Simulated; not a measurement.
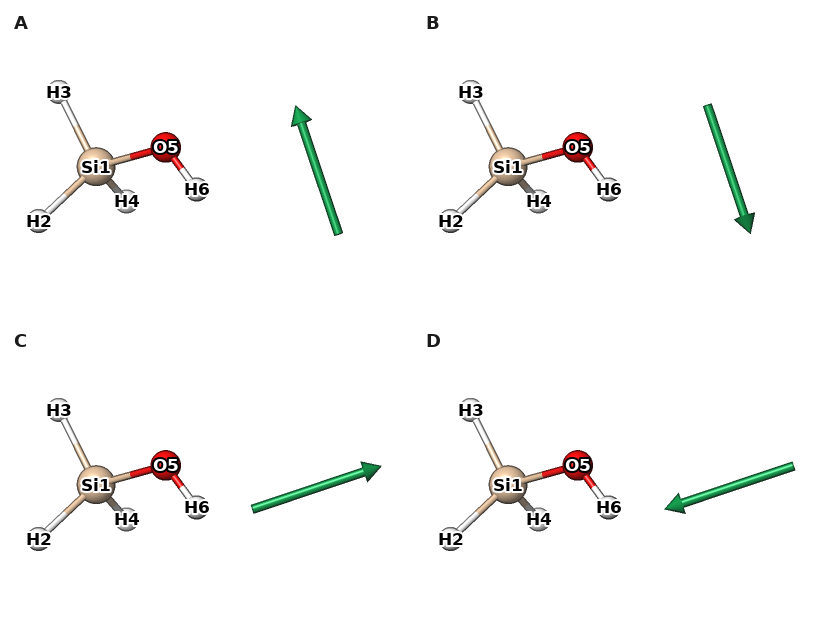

The same molecule four times, each with an arrow. The geometry was computed by an optimisation with PBE0-D4/def2-TZVP. Properties computed with RKS PBE0-D4/def2-TZVP.

Question: Which arrow points along the dipole moment, from the negative to the positive end?

Answer: B. The dipole moment is 1.36 D; it points from the side of H3 to the side of H6 (the outermost atoms at the two ends).

Timing: the PBE0-D4/def2-TZVP relaxation behind this (6 atoms in its input) took 21 s of wall time on 4 threads of AMD EPYC. The host was shared, and the program was a development build.
